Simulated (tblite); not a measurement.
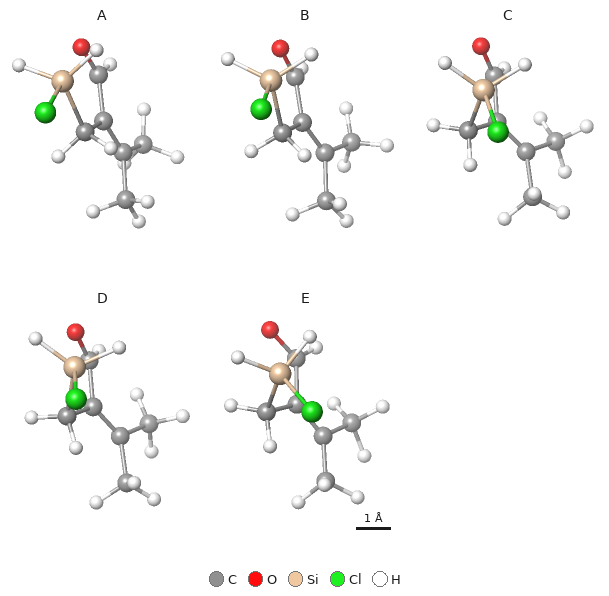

5 geometries from one relaxation of C6H11ClOSi, in shuffled order. A ball-and-stick model, seen from a free direction.

The calculation used GFN2-xTB geometry optimisation, gas phase in tblite 0.8.0. 

Order the frames from highest to lowest energy.

E, C, D, B, A. They are steps 0, 43, 84, 110, 164, at +19.9 kcal/mol, +3.74 kcal/mol, +1.94 kcal/mol, +0.90 kcal/mol relative to the last. The energy falls by 19.9 kcal/mol in 164 geometry steps. The largest move after the best rigid fit is that of the Cl atom, 1.97 Å. Largest moves by element: Cl 1.97 Å, H 1.49 Å, C 0.74 Å, O 0.70 Å, Si 0.54 Å. Some distances before and after: O–Si 2.980 → 2.273 Å, C–Si 3.247 → 2.897 Å, C–O 1.272 → 1.220 Å, C–H 1.136 → 1.089 Å. Among the angles between lasting bonds that change: C–C–C 116.0° → 125.9°, Cl–Si–H 110.3° → 100.6°, C–Si–Cl 108.1° → 99.0°. Among other motions, groups turn about C–Si by about 70°, C–C by about 55°, C–C by about 50°.

Cost: a run of the GFN2-xTB geometry optimisation behind this (20 atoms in its input) took 2.3 s (wall time) on one thread of Intel Xeon at 2.7 GHz, with a peak memory of 0.18 GiB. The host was shared with other jobs.
